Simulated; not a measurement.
## Single-point calculation, with input and output: CsAg$_{2}$

System: CsAg$_{2}$ (Pn-3m, 6 atoms in the cell).
Method: DFT, PBE, plane waves, PAW, no spin polarisation.

The structure was made by swapping elements on the sites of another compound; it need not be a known phase.

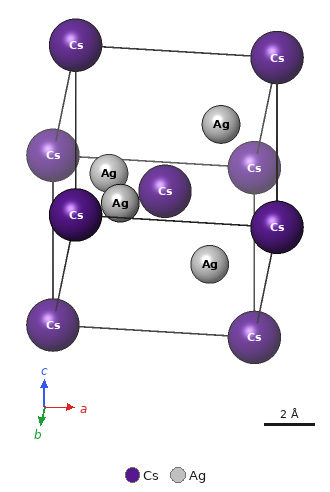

*The input geometry (spheres-only view of the cell of the calculation, seen at an oblique angle).*

### Input file
```yaml
crystal:
  lattice:
    - [8.2101328532, 0.0, 0.0]
    - [0.0, 8.2101328532, 0.0]
    - [0.0, 0.0, 8.2101328532]
  atoms:
    - { symbol: Cs, position: [0.0, 0.0, 0.0] }
    - { symbol: Cs, position: [0.5, 0.5, 0.5] }
    - { symbol: Ag, position: [0.25, 0.25, 0.25] }
    - { symbol: Ag, position: [0.25, 0.75, 0.75] }
    - { symbol: Ag, position: [0.75, 0.75, 0.25] }
    - { symbol: Ag, position: [0.75, 0.25, 0.75] }
basis:
  ecutwfc: 420
  precision: f64
  xc_grid: 3
kpoints:
  mp_grid: { grid: [6, 6, 6] }
hamiltonian:
  xc: pbe
scf:
  occupations: { method: fermi_dirac, width: 0.001 }
  eigensolver: { kind: davidson }
output:
  forces: true
  eigenvalues: true
  stress: true
```

Command:
```bash
dft run input.yaml --threads 1 --pin off --max-ram 2560MiB --backend cpu --events-out ev --progress --plain --runs-dir out
```

### Log
```
Engine: dft, aarch64-unknown-linux-gnu
Pseudopotentials: kind: paw
Pseudopotential: Cs, paw, valence charge 9, recommended cutoff 420 eV (normal), Cs.paw
Pseudopotential: Ag, paw, valence charge 19, recommended cutoff 420 eV (normal), Ag.paw
Functional definition: PBE
  parameter kappa = 0.804
  parameter beta = 0.06672455060314922
  exchange = pbe_x(kappa = kappa, mu = beta*pi^2/3)
  correlation = pbe_c(beta = beta)
Crystal: 6 atoms, lattice volume = 553.415 Å³
Basis set: ecut = 420 eV, 10827 PW (Γ), exchange–correlation on 180×180×180 points (27 copies of the dense FFT grid, shifted against one another)
Bands: 57, of which v1, the nominal top of the filled ones, is band 47 counted from 1 (46 counted from 0)
Symmetry: 48 space group operations
Space group: Pn-3m (ITA 224), of the structure as read, at distance tolerance 8.2e-5 Å
k-points: 20 of 216
Non-local potential: Cs, projectors of the file, l = 0: 3, l = 1: 2, l = 2: 2, l = 3: 2
Non-local potential: Ag, projectors of the file, l = 0: 3, l = 1: 2, l = 2: 2, l = 3: 1
PAW form: soft (Blöchl's): semilocal exchange-correlation on the pseudo side does not see the compensation charge
PAW one-centre angular grid: Cs, 194 points (default); XC on 64 Gauss nodes
PAW one-centre angular grid: Ag, 590 points (default); XC on 64 Gauss nodes
Initial density: superposition of atomic densities (neutral atoms: chi_scale 0, normalization atom), corrected by the library's trained network
Initial wavefunctions: pseudopotential atomic-orbital guess
Functional: x = pbe(κ = 0.804, μ = 0.2195149727645171), c = pbe(β = 0.06672455060314922)
SCF iter   1: F=—  HF=-41697.754061 eV  |F-HF|=—  |Δ(HF+E_count)|=         —  Δρ=2.28e-3  dr2=4.48e-2  ethr=1.77e-3  ⟨swp⟩=17.9  Hψ=5247  notcnv=5
preconditioner: auto → LDOS  [metal: Δε(μ)=0.004 eV  Ē_g=6.712 eV  σ=0.001 eV  W_gap=0.50  n_scr=80 (ndim 8)  ℏωp=12.0 eV  f_vac=0.502  D(μ)=58.45/eV (n_scr^D=750)  β→1.0]
SCF iter   2: F=—  HF=-41697.771849 eV  |F-HF|=—  |Δ(HF+E_count)|=   1.78e-2  Δρ=2.05e-3  dr2=3.89e-2  ethr=4.77e-5  ⟨swp⟩=8.1  Hψ=3798  notcnv=0  defer=36
SCF iter   3: F=—  HF=-41697.766905 eV  |F-HF|=—  |Δ(HF+E_count)|=   4.94e-3  Δρ=1.90e-3  dr2=1.84e-2  ethr=4.14e-5  ⟨swp⟩=4.0  Hψ=3126  notcnv=0
automatic band count: iteration 3 solves 53 bands in place of 57: the levels show a gap, and the empty bands left out lie too high to hold charge; the band table lists the bands solved (type scf.n_extra_bands for more)
SCF iter   4: F=—  HF=-41697.766332 eV  |F-HF|=—  |Δ(HF+E_count)|=   5.73e-4  Δρ=3.98e-4  dr2=2.87e-3  ethr=1.95e-5  ⟨swp⟩=4.6  Hψ=3058  notcnv=0  defer=80
automatic band count: iteration 4 solves 57 bands in place of 53: the levels no longer show a gap clear of their residuals, so the SCF keeps every band
SCF iter   5: F=—  HF=-41697.768119 eV  |F-HF|=—  |Δ(HF+E_count)|=   1.79e-3  Δρ=2.82e-4  dr2=1.56e-3  ethr=3.05e-6  ⟨swp⟩=7.1  Hψ=2942  notcnv=0  defer=45
SCF iter   6: F=—  HF=-41697.768038 eV  |F-HF|=—  |Δ(HF+E_count)|=   8.08e-5  Δρ=1.56e-4  dr2=5.17e-4  ethr=1.66e-6  ⟨swp⟩=6.9  Hψ=2928  notcnv=0  defer=19
SCF iter   7: F=—  HF=-41697.768029 eV  |F-HF|=—  |Δ(HF+E_count)|=   9.06e-6  Δρ=4.23e-5  dr2=5.21e-5  ethr=5.49e-7  ⟨swp⟩=6.7  Hψ=3178  notcnv=0  defer=25
iter 8 solved again at ethr=2.12e-9 eV; its pass at ethr=5.55e-8 eV (dr2=2.00e-6 eV) is discarded
SCF iter   8: F=—  HF=-41697.767945 eV  |F-HF|=—  |Δ(HF+E_count)|=   8.40e-5  Δρ=1.20e-5  dr2=1.87e-6  ethr=2.12e-9  ⟨swp⟩=4.5  Hψ=5852  notcnv=0  defer=15
SCF iter   9: F=-41697.767948 eV  HF=-41697.767948 eV  |F-HF|=2.86e-8  |Δ(HF+E_count)|=   2.51e-6  Δρ=2.71e-6  dr2=4.30e-8  ethr=1.99e-9  ⟨swp⟩=5.2  Hψ=2881  notcnv=0  defer=14
SCF 1 converged in 9 iterations: F = -41697.767948 eV  dr2 = 4.30e-8
  Residual-converged pass: ⟨swp⟩=4.0  Hψ=3118  notcnv=0  max |occ|·‖R‖ = 6.6e-6 eV (tolerance 6.7e-6 eV)  dr2=4.03e-8  dr2_onsite=3.04e-9  max |Δocc| = 9.1e-10
  greatest PAW one-centre occupation: 1.000 electrons in one spin orbital (limit 2), on the Ag atom at site 5 (counted from 0), in its partial waves of l = 0
```

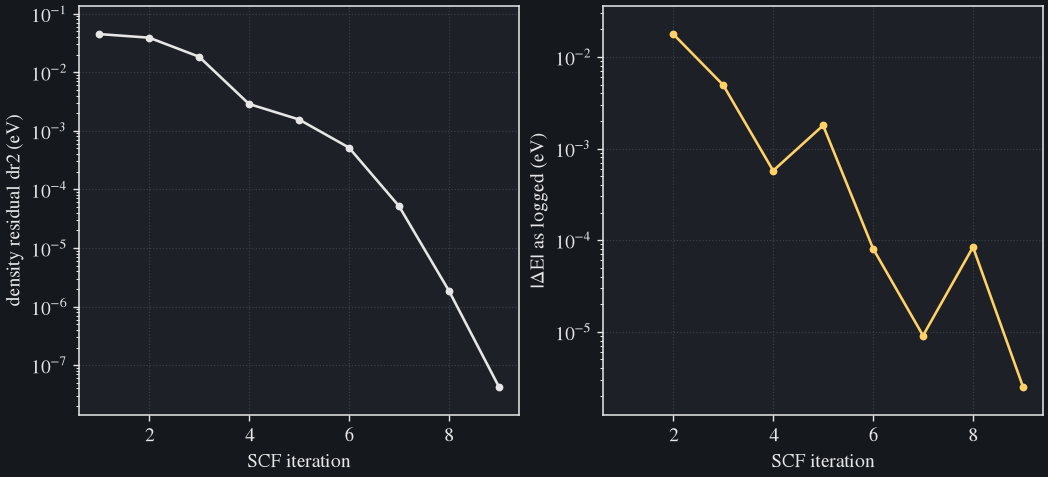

*Convergence of the self-consistent field: density residual dr2 and size of the energy change against the SCF iteration.*

The residual falls at every step.

```
SCF converged after 9 iterations
Free energy (F): -41697.767948 eV
Harris-Foulkes:  -41697.767948 eV  (|F-HF|=2.86e-8)
Internal energy: -41697.767781 eV  (E = F + TS)
E sigma→0 (E₀):  -41697.767864 eV
Entropy (-TS):   -0.000167 eV (-0.028 meV/atom)
Fermi energy:    0.255322 eV
--- Per-component energies (eV) ---
  E_band       = -2312.987157
  E_kinetic    = 2400.038009
  E_local      = -19485.650968  (includes V_loc(G=0)·N_el)
  E_nonlocal   = 386.504254
  E_hartree    = 8635.642353
  E_xc         = -1078.666340
  E_vxc        = -1178.453305  (∫ρ·V_xc dr)
  E_paw        = -25751.764112  (= ΣΔE_a)
  E_vpaw       = -1706.732162  (= ΣTr[D̂ρ^β])
  E_aug_tail   = 0.001248  (compensation charges beyond the density's cutoff)
  E_ewald      = -6803.872224
  E_smearing   = -0.000167  (= −TS)
  E_closure    = -0.000000  (closes the sum)
  Σ components = -41697.767948   (vs F -41697.767948, Δ=0.00e0)
--- Forces (eV/Å), atoms counted from 1 ---
  atom   1  Cs    -0.00000000     0.00000000    -0.00000000
  atom   2  Cs     0.00000000     0.00000000    -0.00000000
  atom   3  Ag     0.00000000    -0.00000000     0.00000000
  atom   4  Ag     0.00000000     0.00000000     0.00000000
  atom   5  Ag     0.00000000    -0.00000000     0.00000000
  atom   6  Ag     0.00000000    -0.00000000     0.00000000
  max |Σ_I F_I| component: 2.89e-19 eV/Å
--- Stress (GPa, compression-positive) ---
       -0.014136       0.000000       0.000000
        0.000000      -0.014136       0.000000
        0.000000       0.000000      -0.014136
  P = ⅓ Tr σ = -0.0141 GPa (-0.141 kbar)
--- Band table (eV; the first three rows and the last of 20) ---
  k-point 0: bands = ["-90.2590", "-90.2590", "-90.2590", "-90.2590", "-53.8227", "-53.8227", "-53.8227", "-53.8227", "-53.7387", "-53.7387", "-53.7387", "-53.7387", "-53.7387", "-53.7387", "-53.7387", "-53.7387", "-21.9147", "-21.9137", "-8.7828", "-8.7828", "-8.7828", "-8.7522", "-8.7522", "-8.7522", "-2.8041", "-2.7733", "-2.7733", "-2.7733", "-2.7430", "-2.7430", "-2.7101", "-2.7101", "-2.7101", "-2.7005", "-2.7005", "-2.7005", "-2.6134", "-2.6134", "-2.6069", "-2.6069", "-2.6069", "-2.5899", "-2.5899", "-2.5899", "-0.7400", "0.3489", "0.3489", "0.3489", "2.4325", "2.4325", "2.5807", "3.8450", "3.8450", "3.8450", "4.3333", "4.3333", "4.3333"]
  k-point 1: bands = ["-90.2590", "-90.2590", "-90.2590", "-90.2590", "-53.8227", "-53.8227", "-53.8227", "-53.8227", "-53.7387", "-53.7387", "-53.7387", "-53.7387", "-53.7387", "-53.7387", "-53.7387", "-53.7387", "-21.9146", "-21.9137", "-8.7821", "-8.7821", "-8.7809", "-8.7544", "-8.7529", "-8.7529", "-2.8006", "-2.7739", "-2.7697", "-2.7697", "-2.7414", "-2.7408", "-2.7122", "-2.7109", "-2.7109", "-2.7047", "-2.7029", "-2.7029", "-2.6131", "-2.6120", "-2.6075", "-2.6062", "-2.6062", "-2.5917", "-2.5908", "-2.5908", "-0.6856", "0.2441", "0.3465", "0.3465", "2.4964", "2.5311", "2.6518", "3.7023", "3.8180", "3.8180", "3.9187", "4.0800", "4.0800"]
  k-point 2: bands = ["-90.2590", "-90.2590", "-90.2590", "-90.2590", "-53.8227", "-53.8227", "-53.8227", "-53.8227", "-53.7387", "-53.7387", "-53.7387", "-53.7387", "-53.7387", "-53.7387", "-53.7387", "-53.7387", "-21.9144", "-21.9139", "-8.7807", "-8.7807", "-8.7756", "-8.7603", "-8.7542", "-8.7542", "-2.7919", "-2.7765", "-2.7610", "-2.7610", "-2.7365", "-2.7347", "-2.7182", "-2.7159", "-2.7159", "-2.7153", "-2.7061", "-2.7061", "-2.6122", "-2.6091", "-2.6080", "-2.6044", "-2.6044", "-2.5964", "-2.5928", "-2.5928", "-0.5281", "-0.0049", "0.3416", "0.3416", "2.6861", "2.7868", "2.8662", "3.3972", "3.4139", "3.6816", "3.6816", "3.8360", "4.0779"]
  k-point 19: bands = ["-90.2590", "-90.2590", "-90.2590", "-90.2590", "-53.8227", "-53.8227", "-53.8227", "-53.8227", "-53.7387", "-53.7387", "-53.7387", "-53.7387", "-53.7387", "-53.7387", "-53.7387", "-53.7387", "-21.9146", "-21.9137", "-8.7817", "-8.7817", "-8.7817", "-8.7542", "-8.7542", "-8.7542", "-2.8002", "-2.7726", "-2.7726", "-2.7726", "-2.7441", "-2.7441", "-2.7117", "-2.7117", "-2.7117", "-2.6989", "-2.6989", "-2.6989", "-2.6078", "-2.6078", "-2.6078", "-2.6049", "-2.6049", "-2.6049", "-2.5919", "-2.5919", "-0.0171", "0.0935", "0.0935", "0.0935", "2.2194", "2.4963", "2.4963", "2.4963", "3.9573", "3.9573", "3.9926", "3.9926", "3.9926"]
```

### Summary

| quantity | value |
| --- | --- |
| outcome | converged |
| space group (tolerance 0.01 Å) | Pn-3m (224) |
| electrons treated | 94 |
| free energy | −41697.7679 eV |
| Fermi energy | 0.255 eV |
| gap on the k-point mesh | none (metallic) |
| pressure | −0.01 GPa |
| largest force (length of the vector) | under 0.001 eV/Å |
| hardware | 1 thread of Arm Neoverse V1, 24 GiB of memory available, shared host |
| wall time | 86 s |
| peak memory | 1 GiB |

### Remarks

Settings chosen away from the usual ones: scf.occupations.method set to fermi_dirac (from gaussian); scf.occupations.width set to 0.001 (from 0.1); scf.eigensolver.kind set to davidson; basis.precision set to f64; basis.xc_grid set to 3.
